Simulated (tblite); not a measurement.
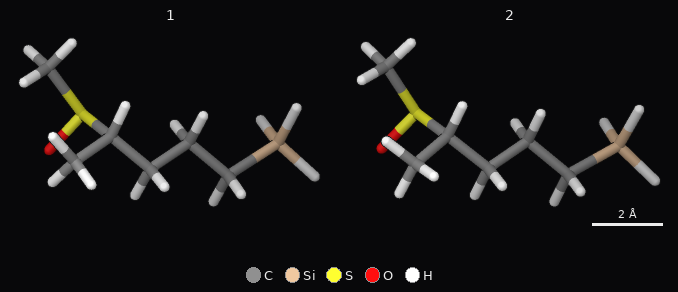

Two geometries of C$_{6}$H$_{16}$OSSi, drawn at one scale. One is the start of a relaxation, the other its converged end. A stick model, seen at a tilt.

These are results of GFN2-xTB geometry optimisation, gas phase (tblite 0.8.0), not measurements. 

### Which one is relaxed?

Structure 1 is the relaxed one. The largest move after the best rigid fit is that of an H atom, 0.42 Å. By element the largest moves are H 0.42 Å, O 0.20 Å, S 0.15 Å, C 0.12 Å, Si 0.09 Å. Some distances before and after: C–S 1.832 → 1.877 Å, C–S 1.807 → 1.849 Å, C–Si 1.868 → 1.902 Å, O–S 1.498 → 1.464 Å. Bond angles that change, for instance: C–C–S 110.2° → 106.0°, C–C–H 108.7° → 112.4°, C–C–H 111.9° → 108.7°. After 68 geometry steps the energy has fallen by 4.51 kcal/mol.

Time and hardware: the GFN2-xTB geometry optimisation behind this (25 atoms in its input) took 0.69 s on one thread of Arm Neoverse V1, with a peak memory of 0.18 GiB. The host was shared, so the time is rough.
